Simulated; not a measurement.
## InP (F-43m): modes against uniaxial strain along [110]

Wanted: the shifts of the zone-centre modes of InP (F-43m) with strain.

Calculated with an electronic-structure code; DFT r2SCAN, scalar-relativistic, plane waves, PAW; PAW set soft_1.

The database entry behind the starting cell differs from later determinations by our own check (0.1 to 0.3 % short, probably kX units), so it need not match the best structure at ambient conditions.

### Step 1. The structure

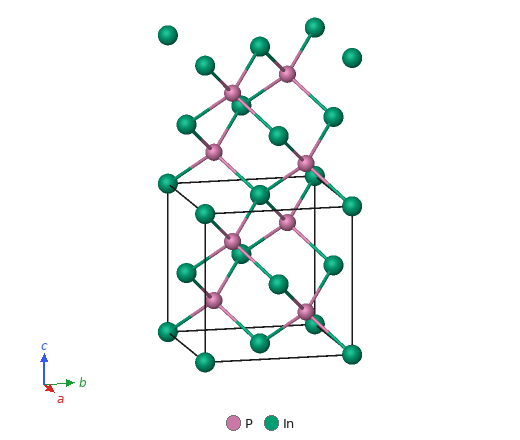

The cell as given, slightly off an axis (phosphorus pink, indium teal). 1×1×2 cells are drawn. This picture shows the conventional cell, with its axes. Bonds to atoms that aren't drawn are left out. Some periodic images of atoms are drawn too.

### Step 2. Relaxation

Harmonic phonons are second derivatives at a point where the forces vanish, and they are wanted at zero stress, so atoms and cell are relaxed first.

Contents of input.yaml:

```yaml
crystal:
  lattice:
    - [0.0, 2.9305, 2.9305]
    - [2.9305, 0.0, 2.9305]
    - [2.9305, 2.9305, 0.0]
  atoms:
    - { symbol: P, position: [0.75, 0.75, 0.75] }
    - { symbol: In, position: [0.0, 0.0, 0.0] }
kpoints:
  mp_grid: { grid: [8, 8, 8] }
hamiltonian:
  xc: r2scan
  pseudopotentials: { kind: paw, paw: { folder: soft_1 } }
scf:
  occupations: { method: gaussian, width: 0.02 }
output:
  forces: true
  stress: true
  eigenvalues: true
relax:
  adjacent_minimum: "off"
  f_tol: 0.005
  max_steps: 80
  cell: { stress_tol: 0.05 }
```

The run is started by

```sh
$ dft run input.yaml --threads 4 --pin off --max-ram 10240MiB --backend cpu --events-out ev --progress --plain --runs-dir out
```

Numbers of over 12 decimals in the logs are rounded to 6 here.

The program printed:

```text
Engine: dft, aarch64-unknown-linux-gnu
Pseudopotentials: kind: paw
Pseudopotential: P, paw, valence charge 5, recommended cutoff 500 eV (meta_gga), soft_1/P.paw
Pseudopotential: In, paw, valence charge 13, recommended cutoff 500 eV (meta_gga), soft_1/In.paw
Functional definition: r2SCAN
  parameter k0 = 0.174
  parameter k1 = 0.065
  parameter a1 = 4.9479
  exchange = r2scan_x(k0 = k0, k1 = k1, a1 = a1)
  correlation = r2scan_c
Crystal: 2 atoms, lattice volume = 50.333 Å³
Basis set: ecut = 500 eV, 1243 PW (Γ), exchange–correlation on 128×128×128 points (64 copies of the dense FFT grid, shifted against one another)
Bands: 13, of which v1, the nominal top of the filled ones, is band 9 counted from 1 (8 counted from 0)
Symmetry: 24 space group operations
Space group: F-43m (ITA 216), of the structure as read, at distance tolerance 3.7e-5 Å
k-points: 29 of 512 (time reversal used)
Non-local potential: P, projectors of the file, l = 0: 2, l = 1: 2, l = 2: 1
Non-local potential: In, projectors of the file, l = 0: 2, l = 1: 2, l = 2: 2, l = 3: 1
PAW form: soft (Blöchl's): semilocal exchange-correlation on the pseudo side does not see the compensation charge
PAW frozen core: P, regenerated for the run's functional (the file was generated under x = pbe(κ = 0.804, μ = 0.219515), c = pbe(β = 0.066725))
PAW frozen core: In, regenerated for the run's functional (the file was generated under x = pbe(κ = 0.804, μ = 0.219515), c = pbe(β = 0.066725))
PAW one-centre angular grid: P, 302 points (default); XC on 160 Gauss nodes
PAW one-centre angular grid: In, 590 points (default); XC on 160 Gauss nodes
Initial density: superposition of atomic densities (chi_scale 0.1, normalization cell, long waves kept (reshape's long-wave potential 0.00 eV rms))
Initial wavefunctions: pseudopotential atomic-orbital guess
Functional: x = r2scan, c = r2scan; τ floored in thin density (d = 2e-4 eV/Å³)
SCF iter   1: F=—  HF=-6371.881042 eV  |F-HF|=—  |Δ(HF+E_count)|=         —  Δρ=3.59e-2  dr2=8.11e-1  dr2_τ=2.42e-2  ethr=3.10e-3  ⟨swp⟩=6.7  Hψ=2667  notcnv=0
preconditioner: auto → none  [insulator: Δε(μ)=1.272 eV  Ē_g=15.330 eV  σ=0.020 eV  W_gap=1.00  n_scr=14 (ndim 8)  ℏωp=22.2 eV  f_vac=0.000  D(μ)=0.00/eV (n_scr^D=0)  ε∞_Penn≈3.1]
SCF iter   2: F=—  HF=-6371.777571 eV  |F-HF|=—  |Δ(HF+E_count)|=   1.03e-1  Δρ=1.67e-2  dr2=8.54e-2  dr2_τ=1.92e-3  ethr=3.10e-3  ⟨swp⟩=3.2  Hψ=863  notcnv=0
SCF iter   3: F=—  HF=-6371.793009 eV  |F-HF|=—  |Δ(HF+E_count)|=   1.54e-2  Δρ=5.91e-3  dr2=1.31e-2  dr2_τ=5.26e-4  ethr=4.74e-4  ⟨swp⟩=2.9  Hψ=633  notcnv=0
SCF iter   4: F=—  HF=-6371.794336 eV  |F-HF|=—  |Δ(HF+E_count)|=   1.33e-3  Δρ=9.04e-4  dr2=3.40e-4  dr2_τ=1.11e-5  ethr=7.29e-5  ⟨swp⟩=3.6  Hψ=773  notcnv=0
SCF iter   5: F=—  HF=-6371.794238 eV  |F-HF|=—  |Δ(HF+E_count)|=   9.73e-5  Δρ=1.72e-4  dr2=5.88e-6  dr2_τ=3.98e-7  ethr=1.89e-6  ⟨swp⟩=2.0  Hψ=646  notcnv=0
SCF iter   6: F=—  HF=-6371.794236 eV  |F-HF|=—  |Δ(HF+E_count)|=   2.36e-6  Δρ=2.36e-5  dr2=3.85e-7  dr2_τ=4.96e-9  ethr=3.27e-8  ⟨swp⟩=3.0  Hψ=660  notcnv=0
SCF iter   7: F=-6371.794236 eV  HF=-6371.794236 eV  |F-HF|=2.50e-9  |Δ(HF+E_count)|=   6.00e-8  Δρ=3.73e-6  dr2=7.60e-9  dr2_τ=9.88e-11  ethr=5.56e-10  ⟨swp⟩=7.2  Hψ=2049  notcnv=0
SCF 1 converged in 7 iterations: F = -6371.794236 eV  dr2 = 7.60e-9
  greatest PAW one-centre occupation: 0.981 electrons in one spin orbital (limit 2), on the In atom at site 1 (counted from 0), in its partial waves of l = 2
relax step   1: F+E_penalty+E_count = -6371.79423601 eV  Δ(F+E_penalty+E_count) = +0.000e0 eV  max|allowed force component| = 2.498e-16 eV/Å  Δτ_max = 0.0000 Å  P = +1.707 GPa  Ω = 50.333 Å³  (7 SCF iters, dr2 threshold 1.00e-7 eV, accepted)
Crystal: 2 atoms, lattice volume = 51.790 Å³
Basis set: ecut = 500 eV, 1363 PW (Γ), exchange–correlation on 128×128×128 points (64 copies of the dense FFT grid, shifted against one another)
Initial density: handed on by an earlier stage of this run
Initial wavefunctions: those handed on with the density
iter 1 solved again at ethr=3.61e-6 eV; its pass at ethr=3.10e-3 eV (dr2=6.50e-4 eV) is discarded
SCF iter   1: F=—  HF=-6371.788173 eV  |F-HF|=—  |Δ(HF+E_count)|=         —  Δρ=8.33e-4  dr2=6.14e-4  dr2_τ=3.48e-3  ethr=3.61e-6  ⟨swp⟩=2.0  Hψ=3016  notcnv=0
preconditioner: auto → none  [insulator: Δε(μ)=1.026 eV  Ē_g=15.342 eV  σ=0.020 eV  W_gap=1.00  n_scr=14 (ndim 8)  ℏωp=21.9 eV  f_vac=0.021  D(μ)=0.00/eV (n_scr^D=0)  ε∞_Penn≈3.0]
SCF iter   2: F=—  HF=-6371.800257 eV  |F-HF|=—  |Δ(HF+E_count)|=   1.21e-2  Δρ=7.68e-4  dr2=5.02e-4  dr2_τ=5.77e-6  ethr=3.41e-6  ⟨swp⟩=2.5  Hψ=789  notcnv=0
SCF iter   3: F=—  HF=-6371.800216 eV  |F-HF|=—  |Δ(HF+E_count)|=   4.06e-5  Δρ=3.79e-4  dr2=1.23e-4  dr2_τ=3.18e-6  ethr=2.79e-6  ⟨swp⟩=2.0  Hψ=587  notcnv=0
SCF iter   4: F=—  HF=-6371.800178 eV  |F-HF|=—  |Δ(HF+E_count)|=   3.84e-5  Δρ=7.42e-5  dr2=1.92e-6  dr2_τ=1.57e-7  ethr=6.86e-7  ⟨swp⟩=2.0  Hψ=478  notcnv=0
SCF iter   5: F=—  HF=-6371.800179 eV  |F-HF|=—  |Δ(HF+E_count)|=   7.39e-7  Δρ=2.48e-5  dr2=3.78e-7  dr2_τ=7.18e-9  ethr=1.07e-8  ⟨swp⟩=2.0  Hψ=612  notcnv=0
SCF iter   6: F=-6371.800179 eV  HF=-6371.800179 eV  |F-HF|=1.15e-8  |Δ(HF+E_count)|=   7.45e-8  Δρ=5.79e-6  dr2=2.24e-8  dr2_τ=4.26e-10  ethr=1.11e-9  ⟨swp⟩=7.4  Hψ=2044  notcnv=0
SCF 2 converged in 6 iterations: F = -6371.800179 eV  dr2 = 2.24e-8
relax step   2: F+E_penalty+E_count = -6371.80017873 eV  Δ(F+E_penalty+E_count) = -5.943e-3 eV  max|allowed force component| = 5.089e-17 eV/Å  Δτ_max = 0.0000 Å  P = -0.330 GPa  Ω = 51.790 Å³  energy of the carried Pulay correction = -7.644e-5 eV  (6 SCF iters, dr2 threshold 2.00e-7 eV, accepted)
Crystal: 2 atoms, lattice volume = 51.549 Å³
iter 1 solved again at ethr=9.72e-8 eV; its pass at ethr=3.10e-3 eV (dr2=1.75e-5 eV) is discarded
SCF iter   1: F=—  HF=-6371.800126 eV  |F-HF|=—  |Δ(HF+E_count)|=         —  Δρ=1.35e-4  dr2=1.63e-5  dr2_τ=9.12e-5  ethr=9.72e-8  ⟨swp⟩=3.1  Hψ=2902  notcnv=0
preconditioner: auto → none  [insulator: Δε(μ)=1.016 eV  Ē_g=15.368 eV  σ=0.020 eV  W_gap=1.00  n_scr=14 (ndim 8)  ℏωp=21.9 eV  f_vac=0.014  D(μ)=0.00/eV (n_scr^D=0)  ε∞_Penn≈3.0]
SCF iter   2: F=—  HF=-6371.800453 eV  |F-HF|=—  |Δ(HF+E_count)|=   3.27e-4  Δρ=1.24e-4  dr2=1.25e-5  dr2_τ=1.33e-7  ethr=9.04e-8  ⟨swp⟩=2.0  Hψ=672  notcnv=0
SCF iter   3: F=—  HF=-6371.800452 eV  |F-HF|=—  |Δ(HF+E_count)|=   1.18e-6  Δρ=5.33e-5  dr2=2.04e-6  dr2_τ=5.85e-8  ethr=6.96e-8  ⟨swp⟩=2.0  Hψ=489  notcnv=0
SCF iter   4: F=-6371.800451 eV  HF=-6371.800451 eV  |F-HF|=1.22e-8  |Δ(HF+E_count)|=   4.86e-7  Δρ=1.18e-5  dr2=5.73e-8  dr2_τ=2.50e-9  ethr=1.11e-9  ⟨swp⟩=5.0  Hψ=2127  notcnv=0
SCF 3 converged in 4 iterations: F = -6371.800451 eV  dr2 = 5.73e-8
relax step   3: F+E_penalty+E_count = -6371.80045142 eV  Δ(F+E_penalty+E_count) = -2.727e-4 eV  max|allowed force component| = 5.551e-17 eV/Å  Δτ_max = 0.0000 Å  P = -0.013 GPa  Ω = 51.549 Å³  energy of the carried Pulay correction = -6.391e-5 eV  (4 SCF iters, dr2 threshold 2.00e-7 eV, accepted)
Initial wavefunctions: pseudopotential atomic-orbital guess (no wavefunctions were taken with the density)
iter 1 solved again at ethr=1.19e-6 eV; its pass at ethr=3.10e-3 eV (dr2=2.14e-4 eV) is discarded
SCF iter   1: F=—  HF=-6371.799626 eV  |F-HF|=—  |Δ(HF+E_count)|=         —  Δρ=3.65e-4  dr2=1.28e-6  dr2_τ=4.54e-8  ethr=1.19e-6  ⟨swp⟩=3.5  Hψ=3767  notcnv=0
preconditioner: auto → none  [insulator: Δε(μ)=1.021 eV  Ē_g=15.367 eV  σ=0.020 eV  W_gap=1.00  n_scr=14 (ndim 8)  ℏωp=21.9 eV  f_vac=0.015  D(μ)=0.00/eV (n_scr^D=0)  ε∞_Penn≈3.0]
SCF iter   2: F=—  HF=-6371.800379 eV  |F-HF|=—  |Δ(HF+E_count)|=   7.53e-4  Δρ=1.82e-4  dr2=3.07e-7  dr2_τ=4.18e-6  ethr=7.13e-9  ⟨swp⟩=2.1  Hψ=578  notcnv=0
SCF iter   3: F=—  HF=-6371.800514 eV  |F-HF|=—  |Δ(HF+E_count)|=   1.35e-4  Δρ=1.28e-5  dr2=1.39e-8  dr2_τ=1.96e-8  ethr=1.71e-9  ⟨swp⟩=2.0  Hψ=501  notcnv=0
SCF iter   4: F=—  HF=-6371.800515 eV  |F-HF|=—  |Δ(HF+E_count)|=   6.97e-7  Δρ=1.06e-6  dr2=3.74e-10  dr2_τ=4.77e-11  ethr=7.71e-11  ⟨swp⟩=2.3  Hψ=524  notcnv=0
SCF iter   5: F=—  HF=-6371.800515 eV  |F-HF|=—  |Δ(HF+E_count)|=  1.33e-10  Δρ=4.79e-7  dr2=8.88e-11  dr2_τ=3.04e-12  ethr=2.08e-12  ⟨swp⟩=2.4  Hψ=652  notcnv=0
SCF iter   6: F=-6371.800515 eV  HF=-6371.800515 eV  |F-HF|=7.28e-12  |Δ(HF+E_count)|=  4.15e-10  Δρ=9.40e-8  dr2=6.72e-12  dr2_τ=5.37e-13  ethr=1.00e-12  ⟨swp⟩=6.0  Hψ=2060  notcnv=0
SCF 4 converged in 6 iterations: F = -6371.800515 eV  dr2 = 6.72e-12
relax step   4: F+E_penalty+E_count = -6371.80051501 eV  Δ(F+E_penalty+E_count) = -6.359e-5 eV  max|allowed force component| = 5.089e-17 eV/Å  Δτ_max = 0.0000 Å  P = -0.013 GPa  Ω = 51.549 Å³  stress off target by 1.28e-2 GPa  SCF on the basis re-selected at this cell (its energy is not comparable with the rows above)  (6 SCF iters)
basis re-selected at this cell: Δ(F+E_penalty+E_count) = -6.359e-5 eV, ΔP = +0.001 GPa vs the last step (what re-selecting the basis moved, of the pressure what is left beyond the Pulay correction that the steps carried, after the strain that the cell walked since its last selection, with what the two solves' SCF thresholds leave and, on support functions, any second-order correction that the steps lacked; it is no m [...]
SCF converged after 6 iterations
Free energy (F): -6371.800515 eV
Harris-Foulkes:  -6371.800515 eV  (|F-HF|=7.28e-12)
Internal energy: -6371.800515 eV  (E = F + TS)
E sigma→0 (E₀):  -6371.800515 eV
Fermi energy:    7.062772 eV
--- Per-component energies (eV) ---
  E_band       = -65.346806
  E_kinetic    = 286.778753
  E_local      = -1346.546688  (includes V_loc(G=0)·N_el)
  E_nonlocal   = 359.180871
  E_hartree    = 540.818706
  E_xc         = -199.140827
  E_vxc        = -159.173699  (∫ρ·V_xc dr)
  E_paw        = -4802.727282  (= ΣΔE_a)
  E_vpaw       = -296.578145  (= ΣTr[D̂ρ^β])
  E_aug_tail   = -0.000077  (compensation charges beyond the density's cutoff)
  E_vtau       = 9.354690  (kinetic-family band-sum trace: ∫τ·v_τ [+ j·A + Jᵃ·Aᵃ] dr)
  E_ewald      = -1211.038679
  E_core_change = 0.874707  (= ΣΔE_core)
  E_smearing   = -0.000000  (= −TS)
  E_closure    = -0.000000  (closes the sum)
  Σ components = -6371.800515   (vs F -6371.800515, Δ=0.00e0)
--- Forces (eV/Å), atoms counted from 1 ---
  atom   1  P      0.00000000    -0.00000000    -0.00000000
  atom   2  In    -0.00000000     0.00000000     0.00000000
  max |Σ_I F_I| component: 3.01e-17 eV/Å
--- Stress (GPa, compression-positive) ---
       -0.012780       0.000000      -0.000000
       -0.000000      -0.012780       0.000000
       -0.000000       0.000000      -0.012780
  P = ⅓ Tr σ = -0.0128 GPa (-0.128 kbar)
--- Band table (eV; the first three rows and the last of 29) ---
  k-point 0: bands = [... 5 lower, -5.2819, 6.5518, 6.5518, 6.5518, 7.5733, 10.9764, 10.9764, 10.9764]
  k-point 1: bands = [... 5 lower, -5.1010, 5.0538, 6.3678, 6.3678, 8.4841, 11.1249, 11.2559, 11.2559]
  k-point 2: bands = [... 5 lower, -4.5980, 3.1129, 5.9968, 5.9968, 8.6474, 11.6828, 11.6828, 12.2281]
  k-point 28: bands = [... 5 lower, -2.8367, 0.9385, 3.5919, 3.6569, 11.1214, 11.2354, 12.5232, 13.1252]
--- Relaxed structure (3 steps of the walk, 3 accepted, 1 SCFs on fresh bases) ---
  F+E_penalty+E_count = -6371.80051501 eV   max|allowed force component| = 5.089e-17 eV/Å   (the final SCF, on the basis selected at the relaxed cell)
  cell:  # Å, volume = 51.5486 Å³
    - [0, 2.953899, 2.953899]
    - [2.953899, 0, 2.953899]
    - [2.953899, 2.953899, 0]
  atoms:
    - { symbol: P, position: [0.75, 0.75, 0.75] }
    - { symbol: In, position: [0, 0, 0] }
```

Run time: 11 s. Hardware: 4 threads of Arm Neoverse N1, shared host; peak memory 0.48 GiB; 41 s of CPU time.

Relaxation path:

```
step  energy less that of the first step (eV)  largest force component (eV/Å)  pressure (GPa)  volume (Å³)
   1                                   0.0000                          0.0000            1.71        50.33
   2                                  -0.0059                          0.0000           -0.33        51.79
   3                                  -0.0062                          0.0000           -0.01        51.55
  4*                                  -0.0063                          0.0000           -0.01        51.55
```

Relaxation steps marked * repeat the geometry before them on a plane-wave basis chosen anew for their cell, so energy and pressure can jump there.

Forces are held to the 24 operations that the run works with; a distortion that breaks them can't arise in this run.

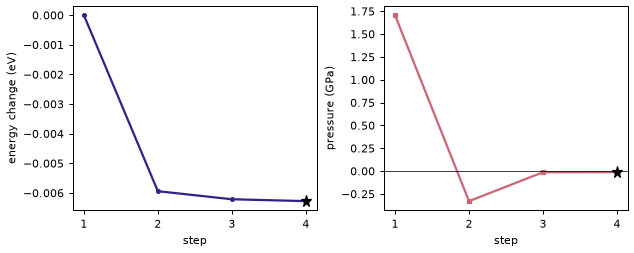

Energy and pressure along the relaxation. Stars mark steps on a basis chosen anew.

```csv
"conventional cell, symmetrised",before,after,change
a (Å),5.861,5.908,+0.8 %
b (Å),5.861,5.908,+0.8 %
c (Å),5.861,5.908,+0.8 %
volume (Å³/atom),25.17,25.77,+2.4 %
```

Final coordinates:

```
P In
1.0
     0.00000    2.95390    2.95390
     2.95390    0.00000    2.95390
     2.95390    2.95390    0.00000
P In
1 1
Cartesian
  4.4308 4.4308 4.4308
  0.0000 0.0000 0.0000
```

This step gave:

| Item | Value |
| --- | --- |
| pressure | -0.01278 GPa |
| gap on the k-mesh | 1.022 eV |
| volume per atom | 25.77 Å³ |

In this step the volume went from 25.17 to 25.77 Å³/atom.

### Step 3. Tight relaxation

A first tight relaxation and response on 8×8×8 k points, not shown, drew a warning on the mesh, so the tight relaxation is repeated on 12×12×12 points.

input.yaml, the sections that differ from step 2:

```yaml
crystal:
  lattice:
    - [0.0, 2.9536702815, 2.9536702815]
    - [2.9536702815, 0.0, 2.9536702815]
    - [2.9536702815, 2.9536702815, 0.0]
  atoms:
    - { symbol: P, position: [0.75, 0.75, 0.75] }
    - { symbol: In, position: [0.0, 0.0, 0.0] }
kpoints:
  mp_grid: { grid: [12, 12, 12] }
scf:
  occupations: { method: fixed }
relax:
  adjacent_minimum: "off"
  f_tol: 0.001
  max_steps: 60
  cell: { stress_tol: 0.01 }
# hamiltonian, output: as in step 2
```

The program printed:

```text
[...]
Crystal: 2 atoms, lattice volume = 51.537 Å³
Basis set: ecut = 500 eV, 1363 PW (Γ), exchange–correlation on 128×128×128 points (64 copies of the dense FFT grid, shifted against one another)
Bands: 13, of which v1, the nominal top of the filled ones, is band 9 counted from 1 (8 counted from 0)
Symmetry: 24 space group operations
[...]
k-point 71: bands = [... 5 lower, -2.8355, 0.9399, 3.5931, 3.6580, 11.1239, 11.2385, 12.5263, 13.1277]
--- Relaxed structure (1 steps of the walk, 1 accepted, 1 SCFs on fresh bases) ---
[...]
cell:  # Å, volume = 51.5366 Å³
    - [0.0, 2.9536702815, 2.9536702815]
    - [2.9536702815, 0.0, 2.9536702815]
    - [2.9536702815, 2.9536702815, 0.0]
  atoms:
    - { symbol: P, position: [0.75, 0.75, 0.75] }
    - { symbol: In, position: [0.0, 0.0, 0.0] }
[key lines of the parts left out:]
SCF converged after 5 iterations
Free energy (F): -6371.802061 eV
Fermi energy:    6.553567 eV
P = ⅓ Tr σ = 0.0099 GPa (0.099 kbar)
```

Wall time 13 s (4 threads); peak memory 0.54 GiB.

Little changed from the start: no atom moved by 0.005 Å and no cell edge by 0.1 %.

Numbers from this step:

- pressure: 0.009859 GPa
- gap on the k-mesh: 1.023 eV

The forces vanish by symmetry and the pressure is 0.010 GPa, within the tolerances set. The cell now holds 25.77 Å³/atom.

(Continued in part 2 of 3.)

[Logs are printed without paths, hosts, clocks, repeated set-up lines and the standing remarks that a program may print on its own settings, such as how far it seeks lower states.]

[Hosts, paths, dates, database ids (printed as entryN), source tags and the programs' standing remarks are cut or masked in the printed files.]
